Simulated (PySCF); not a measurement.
```xyz
20

C    -2.5342   -0.5475   -0.8015
C    -1.5135   -1.0994   -0.1435
C    -0.5492   -0.3639    0.7299
C     0.9027   -0.4986    0.2709
C     1.1309    0.0828   -1.1287
N     2.5567    0.3249   -1.2511
Si    3.2458    0.7182    0.2932
N     1.8141    0.2234    1.1465
H    -3.2022   -1.1442   -1.4283
H    -2.7421    0.5253   -0.7317
H    -1.3425   -2.1797   -0.2450
H    -0.8044    0.7070    0.7832
H    -0.6174   -0.7602    1.7600
H     1.1520   -1.5819    0.2294
H     0.5218    1.0060   -1.2322
H     0.7702   -0.6268   -1.8922
H     2.8651    0.7066   -2.1356
H     3.5921    2.1591    0.5328
H     4.4991   -0.0545    0.5865
H     1.7953   -0.0600    2.1183
```

Geometry: PBE0-D3(BJ)/def2-SVP.

Level of theory: PBE0/def2-SVPD, SCF density, gas phase in PySCF 2.14.0.

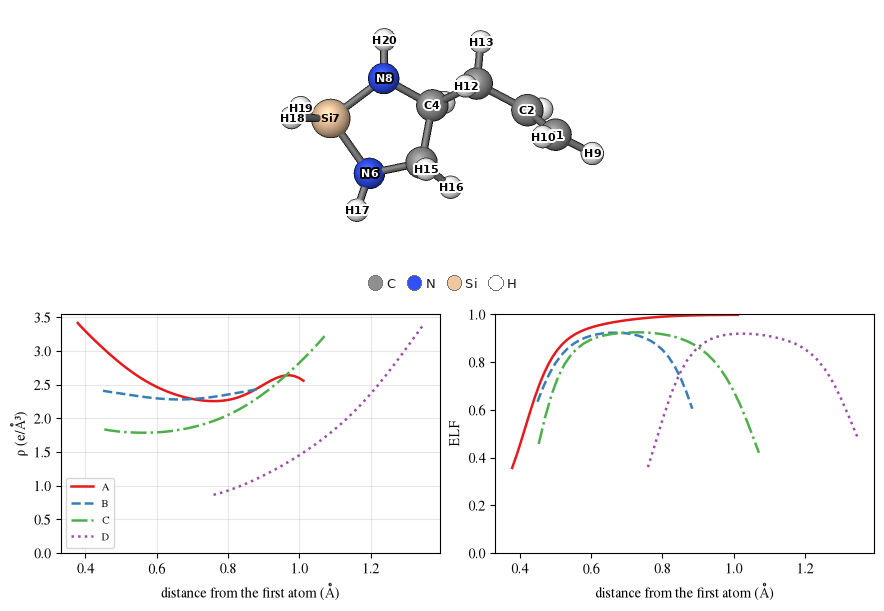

C$_{5}$H$_{12}$N$_{2}$Si (SMILES C=CC[C@H]1CN[SiH2]N1). Total electron density and ELF along straight lines between neighbouring atoms. The curves leave out the atomic cores. The structure is drawn too.

Which curve belongs to which contact (C–C, C–N, N–H and Si–N)? The first atom named is at distance zero.

Curve A: N–H (1.01 Å): ρ at the midpoint is about 2.8 e/Å³; the ELF climbs to about 1 towards the hydrogen, as it does in any bond to H (an ordinary covalent bond to hydrogen). Curve B: C–C (1.33 Å): ρ at the midpoint is about 2.3 e/Å³; the ELF peaks at about 0.90 between the atoms (a short, multiple covalent bond). Curve C: C–N (1.45 Å): ρ at the midpoint is about 1.9 e/Å³; the ELF peaks at about 0.95 between the atoms: a covalent bond. Curve D: Si–N (1.74 Å): the density is about 1.1 e/Å³ at the midpoint; the ELF peaks at about 0.90 between the atoms, as expected for a polar covalent bond.

Run time: the TDDFT PBE0/def2-SVPD run behind this (20 atoms in its input) took 65 s (wall time) on one thread of Arm Neoverse V2, with a peak memory of 1.1 GiB. The host was shared, so the time is rough.
